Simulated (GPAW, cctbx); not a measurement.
# Spherical atoms fitted to a bonded crystal: MgSiP₂

MgSiP₂, tetragonal, space group I4̄2d (No. 122); a = 5.750 Å and c = 10.244 Å. X-ray intensities were simulated from a density by PBE in GPAW (a 450 eV cutoff and 5 × 5 × 5 k-points), with known thermal motion and noise (60,000 counts for the strongest reflection, and 1 % on top), and then refined in cctbx with spherical atoms, as is usual. The goodness of fit tells how far the misfit exceeds the noise, for three ranges of the data; d is the spacing of the reflecting planes.

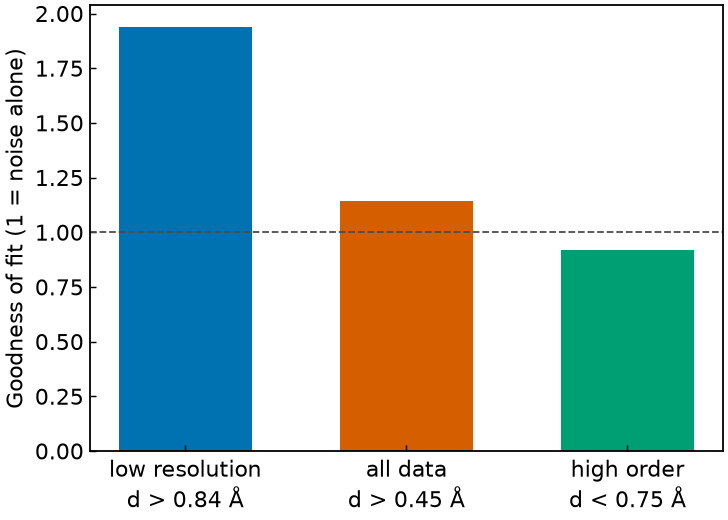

With the low-resolution data alone the goodness of fit is 1.9, with the high-order data 0.9. Electrons moved by bonding scatter mostly to low angles, and spherical atoms can't follow them there. In all three fits the displacement parameters stay within 5 % or three standard uncertainties of the true ones.

Measured cost of the runs behind these results (MgSiP2), on shared hosts:

| program | run | level | atoms | k-mesh | cutoff | hardware | runs | wall time |
| --- | --- | --- | --- | --- | --- | --- | --- | --- |
| GPAW | SCF and density | PBE | 8 | 5×5×5 | 450 eV | 4 MPI ranks of Arm Neoverse V1 | 1 | 19 s |
| cctbx | simulated reflections | – | – | – | – | 1 thread of Arm Neoverse V1 | 1 | 0.34 s |
| cctbx | refinement | – | – | – | – | 1 thread of Arm Neoverse V1 | 3 | 0.38 to 0.42 s each |

Each time is that of one step. Some steps read the files of earlier runs, which need not all be listed here.
